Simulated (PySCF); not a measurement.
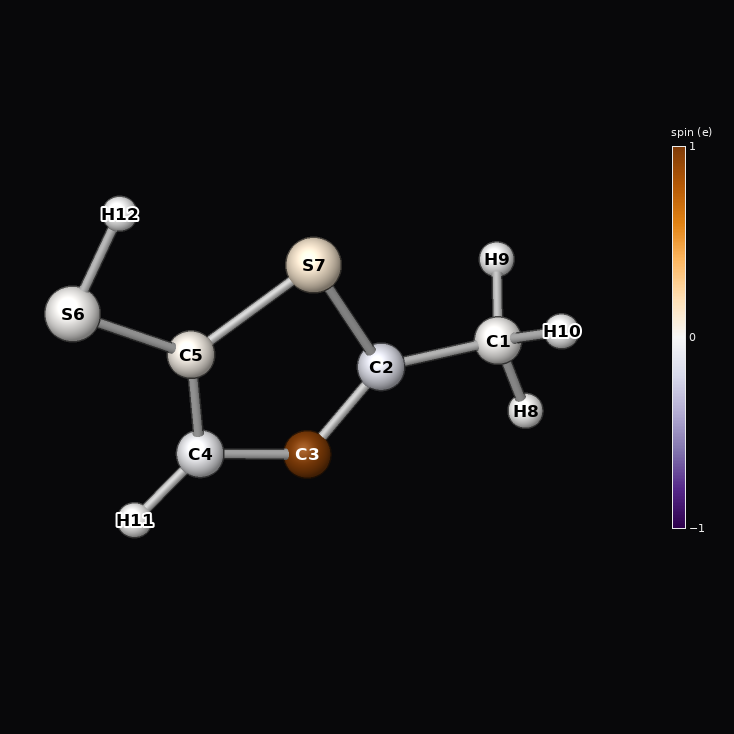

Atoms are coloured by their Mulliken spin populations. The species is neutral and a spin doublet. Computed geometry: GFN2-xTB optimisation. No frequency run is at hand to confirm it as a minimum. Method: UKS B3LYP, pcH-1 on C H S, non-relativistic (PySCF 2.14.0).

Which atom carries the largest spin population?

Answer. C3 (0.97 e).

Which atom has the lowest spin population?

Answer. C2 (−0.12 e); a negative value comes from spin polarisation.

List the Mulliken spin populations.

```tsv
atom	value (e)
C1	0.02
C2	−0.12
C3	0.97
C4	−0.04
C5	0.04
S6	0.01
S7	0.11
H8	0.00
H9	0.00
H10	0.00
H11	0.01
H12	0.00
```

Mulliken values depend strongly on the basis set.

Timing: the PySCF run behind this (12 atoms in its input) took 54 s on one thread of Arm Neoverse V2, with a peak memory of 0.93 GiB. The host was shared, so the time is rough.
